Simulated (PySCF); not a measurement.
# C4H5ClO2Si (SMILES O=C=C(Cl)CC(=O)[SiH3]): what the fields show

The calculation's input:

```
{"job": {"kind": "nmr", "xc": "PBE0", "basis": "pcSseg-1"}, "charge": 0, "multiplicity": 1}
O     -1.778020     2.320014     1.178432
C     -1.593195     1.213976     0.875950
C     -1.425205    -0.035285     0.551150
Cl    -1.810824    -1.197772     1.812937
C     -0.869149    -0.529266    -0.750661
C      0.458527     0.175854    -1.017399
O      0.587797     0.915428    -1.962539
Si     1.921131    -0.158953     0.190247
H     -1.563448    -0.338854    -1.574692
H     -0.690751    -1.601200    -0.669158
H      2.785015     1.012760     0.162219
H      2.592227    -1.348867    -0.334714
H      1.381506    -0.427348     1.520500
```

Command:

```sh
OMP_NUM_THREADS=1 python probes_run.py task.json out
```

Geometry: GFN2-xTB.

Theory: PySCF 2.14.0, PBE0/pcSseg-1, SCF density, gas phase, non-relativistic.

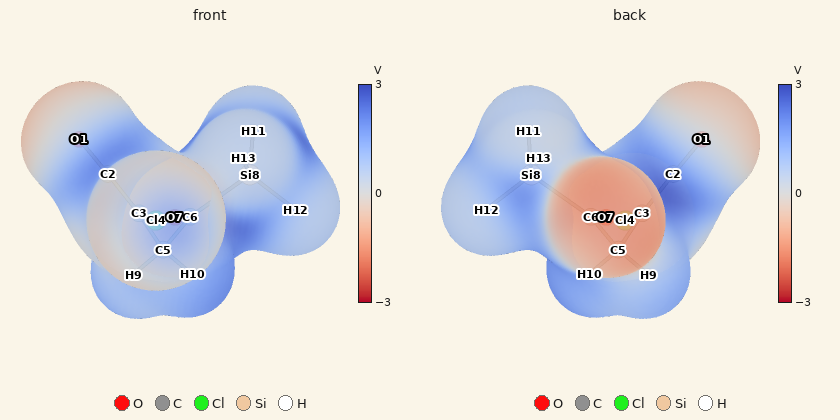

Figure 1. The molecular electrostatic potential painted on the density surface at 0.004 e/bohr³, seen from the front and from behind; the colour scale runs from red (negative) to blue (positive).

Describe the electrostatic potential map.

Answer. The most negative region (about −1.5 V, or −35 kcal/mol for a unit charge) lies over O7, the most positive (about +2.5 V, or +58 kcal/mol for a unit charge) over C2. Cl4 shows a σ-hole: about +1.4 V, or +32 kcal/mol for a unit charge at the tip opposite its bond, against about 0.0 V on its flanks. O7 is a likely acceptor of a hydrogen bond.

How polar is the molecule by this calculation?

Answer. Its dipole moment is 2.03 D.

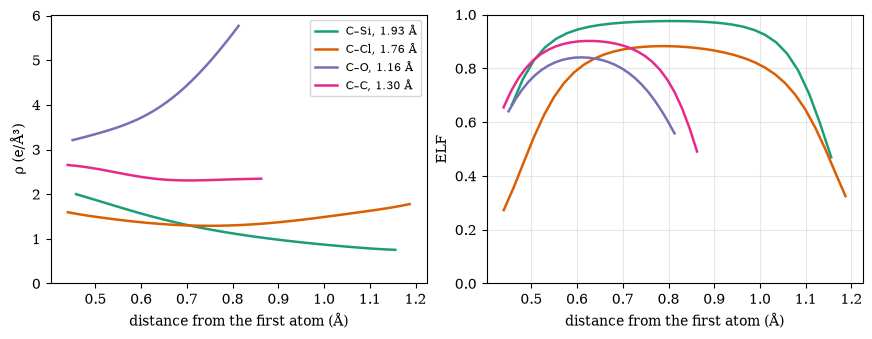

Figure 2. Total electron density and electron localisation function along straight lines between neighbouring atoms. The curves leave out the atomic cores.

Compare the contacts.

Answer. C–Si (1.93 Å): the density is about 0.91 e/Å³ at the midpoint; the ELF peaks at about 1 between the atoms, as expected for a shared electron pair.
C–Cl (1.76 Å): the density is about 1.4 e/Å³ at the midpoint; the ELF peaks at about 0.90 between the atoms, as expected for a covalent bond.
C–O (1.16 Å): the density is about 3.6 e/Å³ at the midpoint; the ELF peaks at about 0.85 between the atoms; a short, multiple covalent bond.
C–C (1.30 Å): ρ at the midpoint is about 2.3 e/Å³; the ELF peaks at about 0.90 between the atoms (a short, multiple covalent bond).

Run time: the PBE0/pcSseg-1 NMR shielding run behind this (13 atoms in its input) took 28 s on one thread of AMD EPYC 7R43, with a peak memory of 0.8 GiB. The host was shared with other jobs, which can slow a run.
